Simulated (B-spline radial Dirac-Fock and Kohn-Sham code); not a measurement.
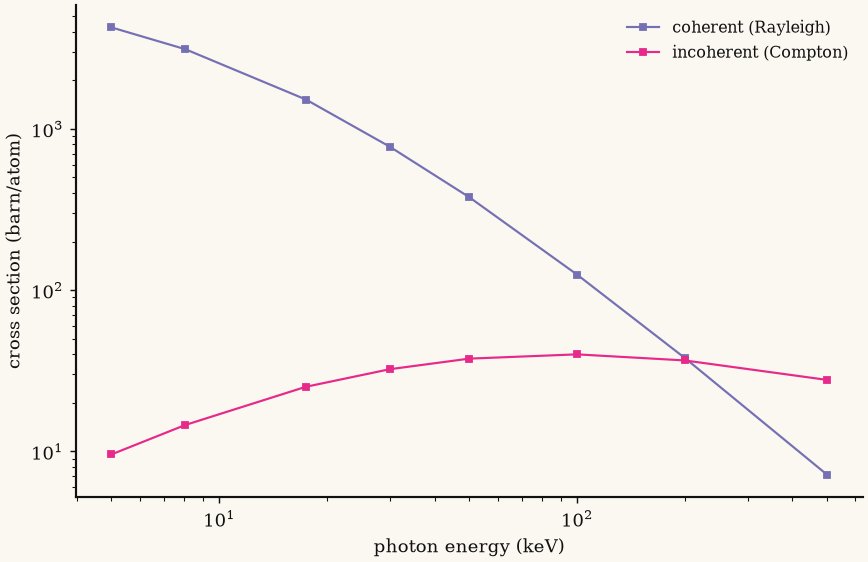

Coherent and incoherent photon scattering cross sections against photon energy, computed at the marked points and joined by straight lines. Species: fermium in charge state +1 (Fm⁺) ([Rn] 5f12 6d1), which is not the ground configuration. Level of theory: Thomson × f² and Klein–Nishina × S on Dirac–Fock densities, without anomalous dispersion; calculated with a B-spline radial atomic code.

Where does Compton scattering overtake Rayleigh scattering?

Answer. Between 200 keV and 500 keV.

What are the two cross sections at 8.048 keV?

Answer. Coherent 3120 b, incoherent 14.6 b.
